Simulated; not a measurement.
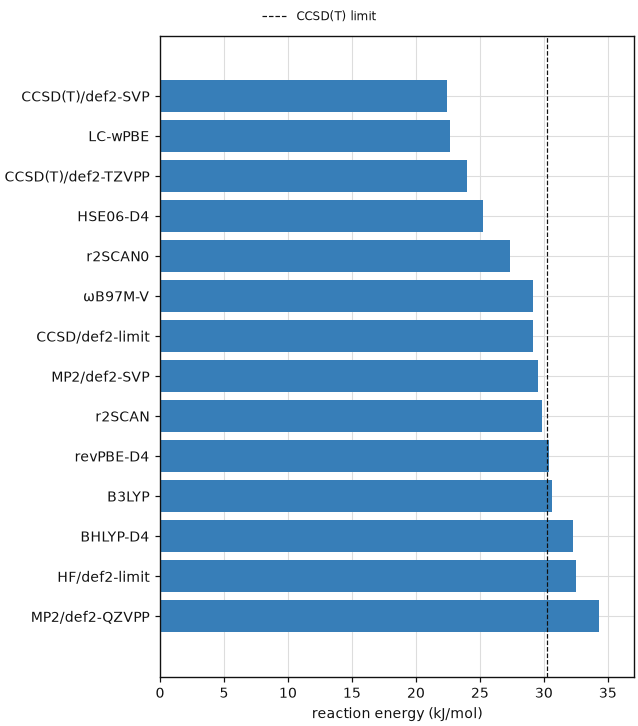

Electronic reaction energy of SbH₂SeF ([F][SbH][SeH]) + AlH₃ ([AlH3]) → AlSbH₃F ([F][SbH][AlH2]) + H₂Se ([SeH2]) (SMILES in brackets) at several levels (functionals in def2-TZVPP unless a basis is named), isolated molecules at PBE0-D4 triple-zeta geometries, minima by their frequencies, no zero-point or thermal terms. The line is frozen-core CCSD(T) at the basis limit (MP2 extrapolated from triple and quadruple zeta, plus CCSD(T) less MP2 in a smaller set). No dispersion term is added to LC-wPBE, r2SCAN0, r2SCAN and B3LYP. The distance of CCSD(T)/def2-SVP, CCSD(T)/def2-TZVPP, MP2/def2-SVP and MP2/def2-QZVPP to the limit includes basis error. Core potentials past Kr. The limit lies 6.3 kJ/mol from CCSD(T)/def2-TZVPP, so the line itself is uncertain by a part of that.

Which level comes closest to the line (CCSD(T) limit), and which misses most?

Closest revPBE-D4 (30.4 kJ/mol), against 30.3 kJ/mol; farthest CCSD(T)/def2-SVP (22.4 kJ/mol).

Give the values.

```
             level  kJ/mol  less CCSD(T) limit
  CCSD(T)/def2-SVP    22.4                −7.9
           LC-wPBE    22.6                −7.6
CCSD(T)/def2-TZVPP    24.0                −6.3
          HSE06-D4    25.3                −5.0
           r2SCAN0    27.3                −2.9
           ωB97M-V    29.1                −1.1
   CCSD/def2-limit    29.2                −1.1
      MP2/def2-SVP    29.5                −0.7
            r2SCAN    29.9                −0.4
         revPBE-D4    30.4                 0.1
             B3LYP    30.6                 0.3
          BHLYP-D4    32.3                 2.0
     HF/def2-limit    32.5                 2.3
    MP2/def2-QZVPP    34.3                 4.0
     CCSD(T) limit    30.3                 0.0
```

Note: no scalar relativity up to krypton; outer-core shells are correlated without core-valence functions, which makes the correlated values less sure; spin-orbit coupling is left out, and with Sb it can shift these values.
